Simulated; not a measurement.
CH₃FZn···CH₄

Input file:

```
crystal:
  periodic: [false, false, false]
  atoms:
    - {symbol: Zn, position_ang: [-1.189797, 0.226180, -0.930647]}
    - {symbol: C, position_ang: [1.492050, 1.061994, 0.671825]}
    - {symbol: C, position_ang: [-1.277156, -1.587326, -0.324788]}
    - {symbol: H, position_ang: [0.982209, 1.779103, 0.026287]}
    - {symbol: F, position_ang: [-1.143563, 1.886071, -1.510074]}
    - {symbol: H, position_ang: [0.835088, 0.757175, 1.487487]}
    - {symbol: H, position_ang: [2.381445, 1.532179, 1.090795]}
    - {symbol: H, position_ang: [1.793367, 0.184632, 0.097760]}
    - {symbol: H, position_ang: [-2.193667, -2.068008, -0.670811]}
    - {symbol: H, position_ang: [-0.423363, -2.152099, -0.703818]}
    - {symbol: H, position_ang: [-1.256613, -1.619900, 0.766085]}
basis:
  gaussian: {orbitals: def2-TZVPP}
hamiltonian: {xc: pbe0, dispersion: d4}
output: {orbitals: {seedname: orbitals}}
```

Command:

```sh
dft run in.yaml --threads 8 --pin off --events-out ev --progress --plain --max-ram 19148MiB
```

The product side of a reaction path; geometry: PBE0-D4/def2-TZVP.

All numbers below come from an electronic-structure code, RKS PBE0-D4/def2-TZVPP.

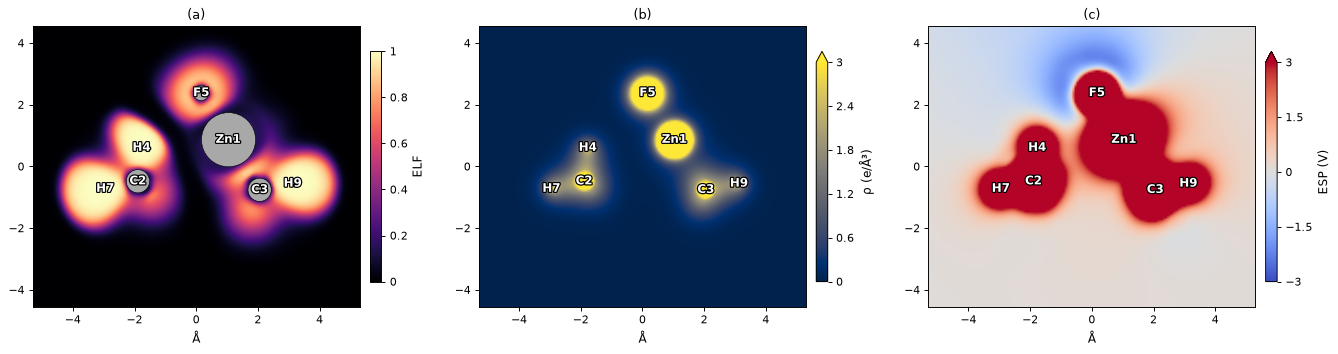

Figure 1. (a) electron localisation function; (b) electron density; (c) molecular electrostatic potential on the plane of atoms H4, C2 and H7. Grey discs cover the atomic cores in the ELF map.

What do the fields say about this system?

The plane passes through Zn, C, H and F nuclei. C2···Zn1 (3.23 Å): the density falls to about 0.05 e/Å³ on the way; the ELF dips to about 0 between them. Zn–F (1.76 Å): ρ at the midpoint is about 0.87 e/Å³; the ELF peaks at about 0.85 in the valence shell of F, 0.6 Å from its nucleus, and is about 0.15 at the midpoint. C–Zn (1.91 Å): ρ is about 0.81 e/Å³ halfway; the ELF peaks at about 0.90 in the valence shell of C, 0.7 Å from its nucleus, and is about 0.45 at the midpoint. C–H (1.09 Å): the density is about 2 e/Å³ at the midpoint; the ELF climbs to about 1 towards the hydrogen, as it does in any bond to H; a covalent bond by its length. The ELF also peaks beside F5, away from the bonds: lone-pair regions. Outside the dense part of the complex the potential is most negative (−2.2 V) near F5.

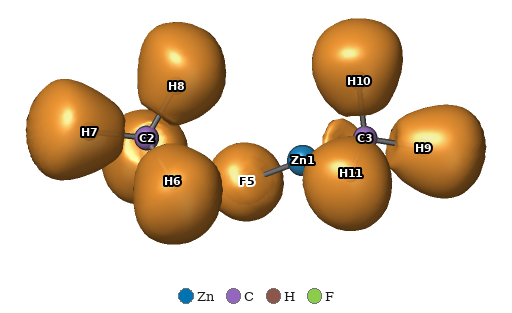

Figure 2. Isosurface of the electron localisation function at 0.8 (orange), seen from one side. Only the valence region is drawn (cores and ρ < 0.01 e/Å³ removed).

Identify the bonds, lone pairs and shells in this picture.

At this value the surface marks out seven regions around hydrogen nuclei, one lobe of the valence shell of C pointing towards Zn (polar bonds) and one region wrapped around F (its valence shell).

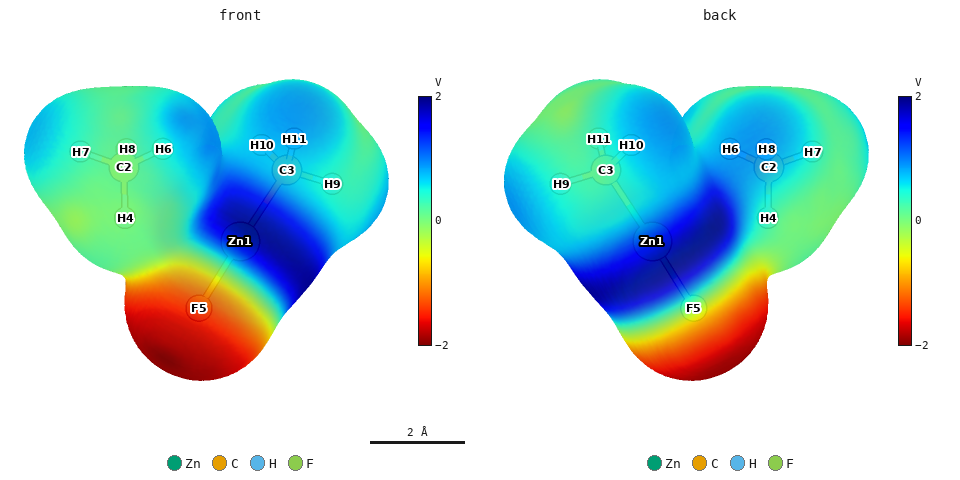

Figure 3. The electrostatic potential painted on the density surface at 0.002 e/bohr³, seen from the front and from behind; red is negative and blue positive.

Describe the electrostatic potential map.

The most negative region (about −1.9 V, or −44 kcal/mol for a unit charge) lies over F5, the most positive (about +1.9 V, or +44 kcal/mol for a unit charge) over Zn1.

Run time: the PBE0-D4/def2-TZVPP run behind this (11 atoms in its input) needed 2 s (wall time) on 8 threads of Arm Neoverse V2. The host was shared, and the program was a development build.
